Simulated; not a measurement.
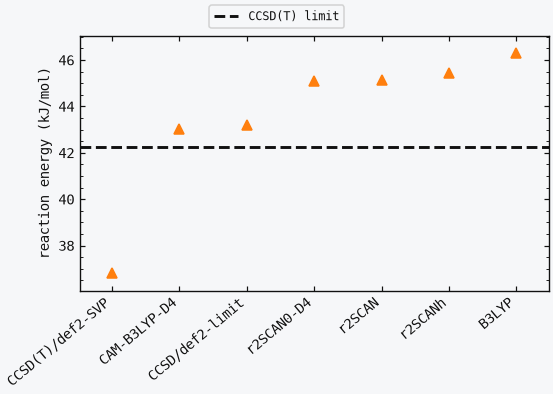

Electronic reaction energy of CH₅FSSi (FC[SiH2]S) + CH₅B (BC) → C₂H₈BFSi (BC[SiH2]CF) + H₂S (S) (SMILES in brackets) at several levels (functionals in def2-TZVPP unless a basis is named), isolated molecules at PBE0-D4 triple-zeta geometries, minima by their frequencies, no zero-point or thermal terms. The line is frozen-core CCSD(T) at the basis limit (MP2 extrapolated from triple and quadruple zeta, plus CCSD(T) less MP2 in a smaller set). No dispersion term is added to r2SCAN, r2SCANh and B3LYP. The distance of CCSD(T)/def2-SVP to the limit includes basis error.

### What do zero-point energy and temperature add?

Zero-point change −5.7 kJ/mol; at 298.15 K and 1 bar the CCSD(T) limit plus thermal terms gives an enthalpy of reaction of 37.7 and a free energy of 41.4 kJ/mol (harmonic PBE0-D4 modes, ideal gas).

### Give the values.

```csv
level,kJ/mol,less CCSD(T) limit
CCSD(T)/def2-SVP,36.8,−5.5
CAM-B3LYP-D4,43.0,0.8
CCSD/def2-limit,43.2,0.9
r2SCAN0-D4,45.1,2.8
r2SCAN,45.1,2.9
r2SCANh,45.4,3.2
B3LYP,46.3,4.0
CCSD(T) limit,42.3,0.0
```

Caveats: one conformer of each flexible molecule.
